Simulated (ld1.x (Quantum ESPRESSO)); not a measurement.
# Pseudopotential generation for As: PAW, PBE

Task: generate the file, and judge it by its errors in other configurations, its logarithmic derivatives, its ghosts and its cutoff.

Program: ld1.x (Quantum ESPRESSO) 7.5. Reference atom: PBE, scalar-relativistic, spherical and spin-unpolarised. All values are calculated.

## 1. The atom and the settings

Typed settings, in words:

```
element                 : arsenic (As, Z = 33)
type                    : PAW
frozen core             : [Ar]
valence charge          : 15
reference configuration : 3d10 4s1.5 4p3.5
partial waves           : 4s (bound): rcut 1.55, rcutus 1.75 bohr; 4s channel at 1.2 Ry: rcut 1.55, rcutus 1.75 bohr; 4p (bound): rcut 1.35, rcutus 1.60 bohr; 4p channel at 0.55 Ry: rcut 1.35, rcutus 1.60 bohr; 3d (bound): rcut 0.75, rcutus 1.00 bohr; 3d channel at -2.75 Ry: rcut 0.75, rcutus 1.00 bohr
local potential         : all-electron potential smoothed inside 1.55 bohr (lloc = -1)
core correction         : not asked for
augmentation charge     : PSQ, radius 0.60 bohr
```

An earlier all-electron run gives the scale for the radii.

All-electron outer shells of the reference configuration (PBE, scalar-relativistic, ld1.x):

```json
{"shell": "3s", "level (eV)": "-191.17", "outermost node (bohr)": "0.25", "outermost maximum (bohr)": "0.52"}
{"shell": "3p", "level (eV)": "-134.54", "outermost node (bohr)": "0.22", "outermost maximum (bohr)": "0.52"}
{"shell": "3d", "level (eV)": "-41.48", "outermost node (bohr)": "–", "outermost maximum (bohr)": "0.47"}
{"shell": "4s", "level (eV)": "-14.94", "outermost node (bohr)": "0.73", "outermost maximum (bohr)": "1.61"}
{"shell": "4p", "level (eV)": "-5.52", "outermost node (bohr)": "0.78", "outermost maximum (bohr)": "1.97"}
```

## 2. The generation run

The input, As.in:

```
 &input
   title='As', zed=33., rel=1, dft='PBE', iswitch=3,
   config='[Ar] 3d10 4s1.5 4p3.5',
   nld=3, rlderiv=1.90, eminld=-5.0, emaxld=5.0, deld=0.02
 /
 &inputp
   pseudotype=3, lpaw=.true., tm=.true., lloc=-1, rcloc=1.55,
   nlcc=.false.,
   which_augfun='PSQ', rmatch_augfun=0.60,
   file_pseudopw='As.UPF', file_wfcaegen='ae.wfc', file_wfcncgen='nc.wfc', file_beta='beta', file_chi='chi', file_wfcusgen='us.wfc'
 /
6
4S  1  0   1.50   0.00  1.55  1.75  0.0
4S  1  0   0.00   1.20  1.55  1.75  0.0
4P  2  1   3.50   0.00  1.35  1.60  0.0
4P  2  1   0.00   0.55  1.35  1.60  0.0
3D  3  2  10.00   0.00  0.75  1.00  0.0
3D  3  2   0.00  -2.75  0.75  1.00  0.0
 &test
   configts(1)='3d10 4s1.5 4p3.5'
 /
```

Run with:

```bash
ld1.x < As.in > As.out
```

What the program wrote to As.out (without the banner and most projector matrices):

```text
     Program LD1 v.7.5
     --------------------------- All-electron run ----------------------------

     As
     scalar relativistic calculation

     atomic number is 33.00
     dft =PBE   lsd =0 sic =0 latt =0  beta=0.20 tr2=1.0E-14
     Exchange-correlation= PBE
                           (   1   4   3   4   0   0   0)
     mesh =1209 r(mesh) =  99.83237 a.u. xmin = -7.00 dx = 0.01250
     1 Ry =  13.60569312 eV, c = 137.03599908

     n l     nl                  e(Ry)          e(Ha)          e(eV)
     1 0     1S 1( 2.00)      -861.4339      -430.7169    -11720.4047
     2 0     2S 1( 2.00)      -109.3370       -54.6685     -1487.6054
     2 1     2P 1( 6.00)       -95.8788       -47.9394     -1304.4970
     3 0     3S 1( 2.00)       -14.0507        -7.0253      -191.1689
     3 1     3P 1( 6.00)        -9.8883        -4.9442      -134.5373
     3 2     3D 1(10.00)        -3.0490        -1.5245       -41.4840
     4 0     4S 1( 1.50)        -1.0982        -0.5491       -14.9421
     4 1     4P 1( 3.50)        -0.4059        -0.2030        -5.5231

     final scf error:  6.9E-15 reached in  36 iterations

     Etot =   -4521.272907 Ry,   -2260.636453 Ha,  -61515.051693 eV

     Ekin =    4608.312096 Ry,    2304.156048 Ha,   62699.280188 eV
     Encl =  -10896.190129 Ry,   -5448.095065 Ha, -148250.219109 eV
     Eh   =    1933.761956 Ry,     966.880978 Ha,   26310.171743 eV
     Exc  =    -167.156829 Ry,     -83.578414 Ha,   -2274.284515 eV

     normalization and overlap integrals

     s(1S/1S) =  1.000000  <r> =   0.0455  <r2> =    0.0028  r(max) =   0.0296
     s(2S/2S) =  1.000000  <r> =   0.2028  <r2> =    0.0485  r(max) =   0.1701
     s(2P/2P) =  1.000000  <r> =   0.1772  <r2> =    0.0385  r(max) =   0.1358
     s(3S/3S) =  1.000000  <r> =   0.5982  <r2> =    0.4124  r(max) =   0.5239
     s(3P/3P) =  1.000000  <r> =   0.6171  <r2> =    0.4475  r(max) =   0.5239
     s(3D/3D) =  1.000000  <r> =   0.6775  <r2> =    0.5805  r(max) =   0.4740
     s(4S/4S) =  1.000000  <r> =   1.9278  <r2> =    4.2816  r(max) =   1.6136
     s(4P/4P) =  1.000000  <r> =   2.5175  <r2> =    7.5159  r(max) =   1.9709

     ------------------------ End of All-electron run ------------------------

     --------------------- Generating PAW atomic setup --------------------

      Generating local potential from pseudized AE potential:
      Matching radius rcloc =   1.5500

      Local pseudo, rcloc= 1.535 Estimated cut-off energy=    10.33 Ry

      Computing core charge for PAW:

       r > 0.28 : true rho core
       r < 0.28 : rho core = a sin(br)/r    a=  97.81  b=   8.89

      Integrated core pseudo-charge :  11.72
      Wfc-us  4S rcutus= 1.739  Estimated cut-off energy=    15.08 Ry
      Wfc-us  4S rcutus= 1.739  Estimated cut-off energy=    19.93 Ry
      Wfc-us  4P rcutus= 1.614  Estimated cut-off energy=    27.67 Ry
      Wfc-us  4P rcutus= 1.614  Estimated cut-off energy=    28.93 Ry
      Wfc-us  3D rcutus= 1.003  Estimated cut-off energy=   116.48 Ry
      Wfc-us  3D rcutus= 1.003  Estimated cut-off energy=   118.81 Ry

     Required augmentation: PSQ   radius:    0.600000

     Q pseudized with Bessel functions
     Expected ecutrho=    1059.1873 due to l1=  2   l2=  2

     Estimated PAW energy = -356.081265 Ryd

     The PAW screened D coefficients
     2.04117     1.90522     0.00000     0.00000     0.00000     0.00000
     1.90522     1.79674     0.00000     0.00000     0.00000     0.00000
     0.00000     0.00000     0.39082     0.48814     0.00000     0.00000
     0.00000     0.00000     0.48814     0.60883     0.00000     0.00000
     0.00000     0.00000     0.00000     0.00000    -7.99622    -4.33342
     0.00000     0.00000     0.00000     0.00000    -4.33342    -2.34843

     The PAW descreened D coefficients (US)
     0.94074     0.74571     0.00000     0.00000     0.00000     0.00000
     0.74571     0.56177     0.00000     0.00000     0.00000     0.00000
     0.00000     0.00000     0.47064     0.54953     0.00000     0.00000
     0.00000     0.00000     0.54953     0.63053     0.00000     0.00000
     0.00000     0.00000     0.00000     0.00000    -2.20257    -1.12580
     0.00000     0.00000     0.00000     0.00000    -1.12580    -0.57254

     ------------------- End of pseudopotential generation -------------------

     [... the all-electron block is printed once more ...]


     Computing logarithmic derivative in   1.91030
     Computing logarithmic derivative in   1.91030
     Computing the partial wave expansion
     R is outside the sphere for l=    0 j= 0.00
     R is outside the sphere for l=    0 j= 0.00
     R is outside the sphere for l=    1 j= 0.00
     R is outside the sphere for l=    1 j= 0.00
     R is outside the sphere for l=    2 j= 0.00
     R is outside the sphere for l=    2 j= 0.00

     ---------------------- Testing the pseudopotential ----------------------

     As
     scalar relativistic calculation

     atomic number is 33.00   valence charge is 15.00
     dft = SLA  PW   PBX  PBC   lsd =0 sic =0 latt =0  beta=0.20 tr2=1.0E-14
     mesh =1209 r(mesh) =  99.83237 xmin = -7.00 dx = 0.01250

     n l     nl             e AE (Ry)        e PS (Ry)    De AE-PS (Ry)
     3 2     3D   1(10.00)       -3.04902       -3.04885       -0.00017
     1 0     4S   1( 1.50)       -1.09822       -1.09818       -0.00004
     2 1     4P   1( 3.50)       -0.40594       -0.40591       -0.00004

     eps = 9.8E-15  iter =  8

     Etot =   -4521.272907 Ry,   -2260.636453 Ha,  -61515.051693 eV
     Etotps =  -356.080919 Ry,    -178.040459 Ha,   -4844.727708 eV

     Ekin =     362.879845 Ry,     181.439923 Ha,    4937.231812 eV
     Encl =    -749.416418 Ry,    -374.708209 Ha,  -10196.329798 eV
     Ehrt =     197.612557 Ry,      98.806279 Ha,    2688.655808 eV
     Ecxc =    -167.156903 Ry,     -83.578452 Ha,   -2274.285531 eV

     ---------------------- End of pseudopotential test ----------------------
```

Wall time 2.4 s (1 thread of Neoverse-V1, shared host). This counts the later configuration tests of the new file too.

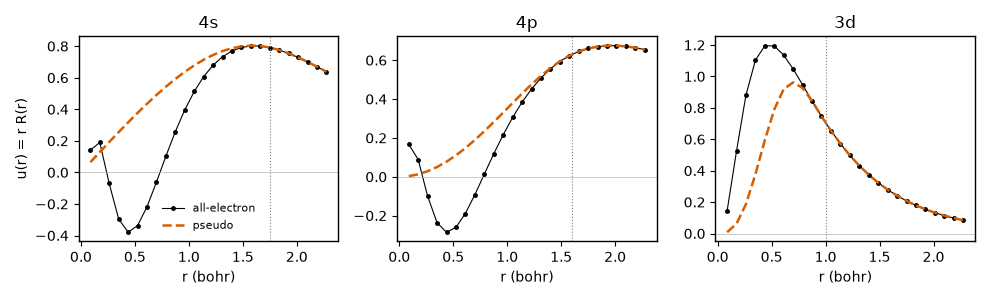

All-electron and pseudo partial waves (4s, 4p, 3d), with the matching radii dotted. The curves join 26 sampled radii, too few to resolve the innermost nodes.

## 3. Transferability test

The input, As.test.in:

```
 &input
   title='As', zed=33., rel=1, dft='PBE', iswitch=2,
   config='[Ar] 3d10 4s1.5 4p3.5'
 /
 &test
   file_pseudo='As.UPF', nconf=8,
   configts(1)='3d10 4s1.5 4p3.5',
   configts(2)='3d10 4s2 4p3',
   configts(3)='3d10 4s2 4p2',
   configts(4)='3d10 4s2 4p1',
   configts(5)='3d10 4s0 4p5',
   configts(6)='3d10 4s2 4p2.5',
   configts(7)='3d10 4s2 4p3.3',
   configts(8)='3d10 4s1 4p0'
 /
```

Run with:

```bash
ld1.x < As.test.in > As.test.out
```

As.test.out, the pseudopotential blocks, each with the warnings that came before it:

```text
     ---------------------- Testing the pseudopotential ----------------------

     As
     scalar relativistic calculation

     atomic number is 33.00   valence charge is 15.00
     dft =SLA  PW   PBX  PBC   lsd =0 sic =0 latt =0  beta=0.20 tr2=1.0E-14
     mesh =1209 r(mesh) =  99.83237 xmin = -7.00 dx = 0.01250

     n l     nl             e AE (Ry)        e PS (Ry)    De AE-PS (Ry)
     3 2     3D   1(10.00)       -3.04902       -3.04885       -0.00017
     1 0     4S   1( 1.50)       -1.09822       -1.09818       -0.00004
     2 1     4P   1( 3.50)       -0.40594       -0.40591       -0.00004

     eps = 4.2E-15  iter =  9

     Etot =   -4521.272907 Ry,   -2260.636453 Ha,  -61515.051693 eV
     Etotps =  -356.080918 Ry,    -178.040459 Ha,   -4844.727702 eV

     Ekin =     362.879845 Ry,     181.439923 Ha,    4937.231812 eV
     Encl =    -749.416417 Ry,    -374.708208 Ha,  -10196.329789 eV
     Ehrt =     197.612557 Ry,      98.806278 Ha,    2688.655805 eV
     Ecxc =    -167.156903 Ry,     -83.578452 Ha,   -2274.285530 eV

     ---------------------- End of pseudopotential test ----------------------

     ---------------------- Testing the pseudopotential ----------------------

     As
     [...]
     n l     nl             e AE (Ry)        e PS (Ry)    De AE-PS (Ry)
     3 2     3D   1(10.00)       -2.98741       -2.98672       -0.00069
     1 0     4S   1( 2.00)       -1.06528       -1.06524       -0.00004
     2 1     4P   1( 3.00)       -0.38182       -0.38178       -0.00004

     eps = 6.1E-15  iter = 17

     Etot =   -4521.616832 Ry,   -2260.808416 Ha,  -61519.731037 eV
     Etotps =  -356.424873 Ry,    -178.212436 Ha,   -4849.407439 eV
     dEtot_ae =      -0.343925 Ry
     dEtot_ps =      -0.343954 Ry,   Delta E=       0.000029 Ry

     [...]
     ---------------------- End of pseudopotential test ----------------------

     ---------------------- Testing the pseudopotential ----------------------

     As
     [...]
     n l     nl             e AE (Ry)        e PS (Ry)    De AE-PS (Ry)
     3 2     3D   1(10.00)       -3.70427       -3.70387       -0.00040
     1 0     4S   1( 2.00)       -1.71657       -1.71650       -0.00007
     2 1     4P   1( 2.00)       -0.98044       -0.98036       -0.00007

     eps = 3.4E-15  iter = 25

     Etot =   -4520.944389 Ry,   -2260.472195 Ha,  -61510.581986 eV
     Etotps =  -355.752403 Ry,    -177.876201 Ha,   -4840.258018 eV
     dEtot_ae =       0.328517 Ry
     dEtot_ps =       0.328516 Ry,   Delta E=       0.000002 Ry

     [...]
     ---------------------- End of pseudopotential test ----------------------

     ---------------------- Testing the pseudopotential ----------------------

     As
     [...]
     n l     nl             e AE (Ry)        e PS (Ry)    De AE-PS (Ry)
     3 2     3D   1(10.00)       -4.55237       -4.55356        0.00118
     1 0     4S   1( 2.00)       -2.45831       -2.45830       -0.00001
     2 1     4P   1( 1.00)       -1.66610       -1.66604       -0.00006

     eps = 2.6E-15  iter = 25

     Etot =   -4519.627442 Ry,   -2259.813721 Ha,  -61492.664003 eV
     Etotps =  -354.435357 Ry,    -177.217679 Ha,   -4822.338705 eV
     dEtot_ae =       1.645465 Ry
     dEtot_ps =       1.645561 Ry,   Delta E=      -0.000096 Ry

     [...]
     ---------------------- End of pseudopotential test ----------------------

     ---------------------- Testing the pseudopotential ----------------------

     As
     [...]
     n l     nl             e AE (Ry)        e PS (Ry)    De AE-PS (Ry)
     3 2     3D   1(10.00)       -3.22368       -3.22533        0.00165
     1 0     4S   1( 0.00)       -1.18898       -1.18895       -0.00003
     2 1     4P   1( 5.00)       -0.47285       -0.47280       -0.00005

     eps = 2.7E-15  iter = 14

     Etot =   -4520.216237 Ry,   -2260.108119 Ha,  -61500.674977 eV
     Etotps =  -355.024182 Ry,    -177.512091 Ha,   -4830.350066 eV
     dEtot_ae =       1.056669 Ry
     dEtot_ps =       1.056737 Ry,   Delta E=      -0.000068 Ry

     [...]
     ---------------------- End of pseudopotential test ----------------------

     ---------------------- Testing the pseudopotential ----------------------

     As
     [...]
     n l     nl             e AE (Ry)        e PS (Ry)    De AE-PS (Ry)
     3 2     3D   1(10.00)       -3.32709       -3.32645       -0.00064
     1 0     4S   1( 2.00)       -1.37738       -1.37732       -0.00006
     2 1     4P   1( 2.50)       -0.66826       -0.66821       -0.00006

     eps = 4.0E-15  iter = 11

     Etot =   -4521.355539 Ry,   -2260.677769 Ha,  -61516.175960 eV
     Etotps =  -356.163568 Ry,    -178.081784 Ha,   -4845.852202 eV
     dEtot_ae =      -0.082632 Ry
     dEtot_ps =      -0.082649 Ry,   Delta E=       0.000017 Ry

     [...]
     ---------------------- End of pseudopotential test ----------------------

     ---------------------- Testing the pseudopotential ----------------------

     As
     [...]
     n l     nl             e AE (Ry)        e PS (Ry)    De AE-PS (Ry)
     3 2     3D   1(10.00)       -2.80484       -2.80418       -0.00066
     1 0     4S   1( 2.00)       -0.89417       -0.89413       -0.00003
     2 1     4P   1( 3.30)       -0.22500       -0.22497       -0.00003

     eps = 4.1E-15  iter = 14

     Etot =   -4521.707525 Ry,   -2260.853762 Ha,  -61520.964971 eV
     Etotps =  -356.515566 Ry,    -178.257783 Ha,   -4850.641379 eV
     dEtot_ae =      -0.434618 Ry
     dEtot_ps =      -0.434647 Ry,   Delta E=       0.000029 Ry

     [...]
     ---------------------- End of pseudopotential test ----------------------

     Warning: n=3, l=2 expected 0 nodes, found 1
     ---------------------- Testing the pseudopotential ----------------------

     As
     [...]
     n l     nl             e AE (Ry)        e PS (Ry)    De AE-PS (Ry)
     3 2     3D   1(10.00)       -6.65894       -6.67765        0.01871  !
     1 0     4S   1( 1.00)       -4.18762       -4.18925        0.00163
     2 1     4P   1( 0.00)       -3.27438       -3.27571        0.00133

     eps = 1.9E-15  iter = 21

     Etot =   -4513.868824 Ry,   -2256.934412 Ha,  -61414.314022 eV
     Etotps =  -348.675135 Ry,    -174.337567 Ha,   -4743.966883 eV
     dEtot_ae =       7.404082 Ry
     dEtot_ps =       7.405784 Ry,   Delta E=      -0.001701 Ry

     [...]
     ---------------------- End of pseudopotential test ----------------------
```

Energies count from the reference configuration 3d10 4s1.5 4p3.5; the error is all-electron less pseudo. A star marks tests that logged a warning.

```tsv
valence configuration	charge	ΔE all-electron (eV)	error AE − PS (meV)
3d10 4s2 4p3	0	-4.679	+0.4
3d10 4s2 4p2	+1	4.470	0.0
3d10 4s2 4p1	+2	22.388	-1.3
3d10 4s0 4p5	0	14.377	-0.9
3d10 4s2 4p2.5	+0.5	-1.124	+0.2
3d10 4s2 4p3.3	-0.3	-5.913	+0.4
3d10 4s1 4p0 *	+4	100.738	-23
```

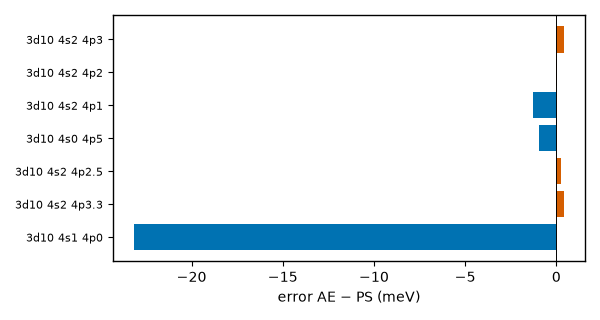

Error of the potential in each test configuration.

## 4. Scattering by logarithmic derivatives

Taken from the files of the generation run. The phase is arctan(r·u′/u) with u = r·R, unwrapped, with energies in Ry. A pole is an energy at which the radial function vanishes at the test radius. The pseudo phase is shifted by a multiple of π to meet the all-electron one at the reference energy. Levels narrower than the energy grid can be missing from the poles. The last column is the largest difference on the grid between −1 and +1 Ry.

| channel | radius (bohr) | reference (Ry) | poles AE | poles PS | window around the reference with phases within 0.05 rad (Ry) | largest difference near zero (rad) |
| --- | --- | --- | --- | --- | --- | --- |
| s | 1.91 | -1.10 | 1.99 | 1.99 | the whole range | 0.000 |
| p | 1.91 | -0.41 | 3.66 | 3.60 | the whole range | 0.000 |
| d | 1.91 | -3.05 | -2.96 | -2.96 | the whole range | 0.002 |

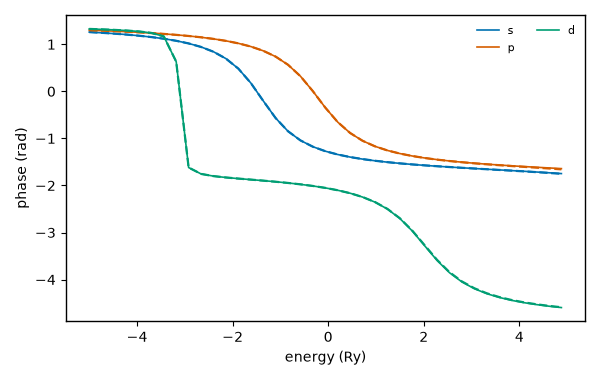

All-electron (solid) and pseudo (dashed) phases against energy.

## 5. Cutoff and ghost test in a Bessel basis

A separate test, outside the generator: the pseudo-atom's Hamiltonian at the reference potential is diagonalised in spherical Bessel functions j_l(qr) that vanish at 20 bohr, with q² up to the cutoff.

All-electron valence levels (Ry): 4s -1.0982, 4p -0.4059, 3d -3.0490. The lowest levels of each channel (Ry) by cutoff; the last column sums, over occupied levels, occupation times the distance from the level at 400 Ry. A positive value at high cutoff is not a bound level.

```
cutoff (Ry)     s #1     p #1     d #1    f #1  Σ f·Δε (mRy)
          8  -1.0946  -0.4042   0.0580  0.1132       31082.2
         21  -1.0981  -0.4058   0.0182  0.1132       30673.2
         50  -1.0983  -0.4060  -2.2784  0.1132        7706.4
         90  -1.0983  -0.4060  -3.0341  0.1132         150.1
        160  -1.0983  -0.4060  -3.0484  0.1132           6.4
        180  -1.0983  -0.4060  -3.0488  0.1132           2.3
        260  -1.0983  -0.4060  -3.0490  0.1132           0.6
        350  -1.0983  -0.4060  -3.0490  0.1132           0.1
        400  -1.0983  -0.4060  -3.0491  0.1132           0.0
```

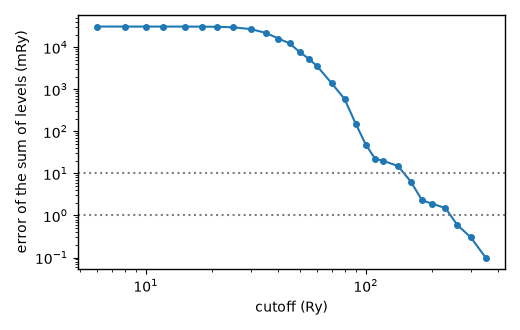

Occupation-weighted error of the valence levels against the cutoff; the dotted lines mark 10 and 1 mRy.

The sum stays within 10 mRy from 160 Ry and within 1 mRy from 260 Ry. The sum leaves out empty levels, which can need more. Ghost test: no level below the all-electron spectrum of its channel (s, p, d, f tested).

## 6. Results

| quantity | value |
| --- | --- |
| cutoffs for 10 and 1 mRy, occupied levels | 160 Ry and 260 Ry |
| bound ghosts | none found |
| largest test error (AE − PS) | -23 meV, for 3d10 4s1 4p0 (this test logged a warning) |
| largest phase difference near zero energy, channels read | 0.002 rad |
| lowest eigenvalue of the overlap (Bessel basis) | 0.384 (s) |
| density cutoff estimated by the generator | 1059 Ry |

In words: By total energies transferability is good: the largest error is 23 meV on 100.7 eV, for 3d10 4s1 4p0. By its cutoff, 160 Ry for the looser tolerance, it is very hard. The slowest occupied level is 3d: taken alone it needs 160 Ry to come within 1 mRy, against 15 Ry for 4p. No bound ghost shows below the valence levels. Near zero energy the phases of the channels with partial waves agree within 0.002 rad.
